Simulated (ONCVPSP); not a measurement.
## Run report: W, pseudopotential generation

System: tungsten (W, Z = 74), core [Xe] 4f14, reference valence 5d4 6s2, valence charge 6.
Method: ONCV potential, PBE, scalar-relativistic, made with ONCVPSP 4.0.1.

**Input**
```
# ATOM AND REFERENCE CONFIGURATION
# atsym  z   nc   nv     iexc    psfile
  W 74.00   12    2        4      upf
#
#   n    l    f
    1    0    2.00
    2    0    2.00
    2    1    6.00
    3    0    2.00
    3    1    6.00
    3    2   10.00
    4    0    2.00
    4    1    6.00
    4    2   10.00
    4    3   14.00
    5    0    2.00
    5    1    6.00
    5    2    4.00
    6    0    2.00
#
# PSEUDOPOTENTIAL AND OPTIMIZATION
# lmax
    3
#
#   l,   rc,      ep,       ncon, nbas, qcut
    0    1.80    0.00    5    9    3.70
    1    2.65    0.39    3    7    3.70
    2    1.80    0.00    4    8    5.10
    3    1.85    0.04    4    8    5.90
#
# LOCAL POTENTIAL
# lloc, lpopt,  rc(5),   dvloc0
    0    5    1.80    0.00
#
# VANDERBILT-KLEINMAN-BYLANDER PROJECTORs
# l, nproj, debl
    0    0    1.90
    1    2    3.80
    2    1    0.40
    3    2    1.80
#
# MODEL CORE CHARGE
# icmod, fcfact, rcfact
    3    3.25    1.45
#
# LOG DERIVATIVE ANALYSIS
# epsh1, epsh2, depsh
   -2.00    5.00    0.02
#
# OUTPUT GRID
# rlmax, drl
    6.00    0.01
#
# TEST CONFIGURATIONS
# ncnf
    4
# nvcnf
#   n    l    f
    2
    5    2    4.00
    6    0    1.00
#
    2
    5    2    4.00
    6    0    0.00
#
    2
    5    2    3.00
    6    0    0.00
#
    2
    5    2    2.00
    6    0    0.00
#
```

Launched with:
```bash
oncvpsp.x < W.dat > W.out
```

**Output (extracts)**
```
ONCVPSP  (Optimized Norm-Conservinng Vanderbilt PSeudopotential)
scalar-relativistic version 4.0.1

#   n    l    f        energy (Ha)
    1    0    2.00    -2.5540165E+03
    2    0    2.00    -4.4081250E+02
    2    1    6.00    -3.8546869E+02
    3    0    2.00    -1.0152223E+02
    3    1    6.00    -8.5135760E+01
    3    2   10.00    -6.6302367E+01
    4    0    2.00    -2.0944040E+01
    4    1    6.00    -1.5570103E+01
    4    2   10.00    -8.7621447E+00
    4    3   14.00    -1.2203271E+00
    5    0    2.00    -2.9058909E+00
    5    1    6.00    -1.5876493E+00
    5    2    4.00    -1.6464925E-01
    6    0    2.00    -2.0995059E-01

Reference configufation results
  iterations    36
  all-electron total energy (Ha)   -1.61425134D+04

Begin loop to  construct optimized pseudo wave functions
and semi-local pseudopoentials for all angular momenta

Calculating optimized projector #   1

 for l=   0

    Fraction of norm inside rc  0.076973
    Optimizing pswf for qcut=   3.71 a_B^-1,  ecut=   6.88 Ha

optimize: ERROR ps0norm > uunorm, code will stop
```

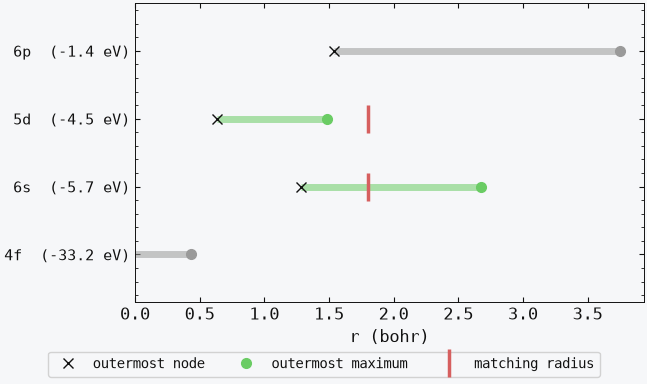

**Figure 1.** Outer shells of the all-electron reference atom: each bar runs from the outermost node (or the nucleus) to the outermost maximum of u(r); the tick is the radius chosen for the pseudo-wave. Shells without a tick have no pseudo-wave of their own. Levels, nodes and maxima are from ld1.x, scalar-relativistic.

- Radii against the shells: 6s: 1.80 bohr, between node and maximum; 5d: 1.80 bohr, outside the maximum.

**Outcome**

- outcome: ended with an error
- hardware: 1 CPU thread, shared host

**What went wrong**

The generator stopped with the message “optimize: ERROR ps0norm > uunorm, code will stop”. In words: the continuity conditions at rc already need more norm inside rc than the all-electron wave has, so norm conservation cannot be met. It was at work on the s channel when it stopped.

Cost: the ONCVPSP run behind this lasted 0.49 s of wall time on one thread (processor not recorded).
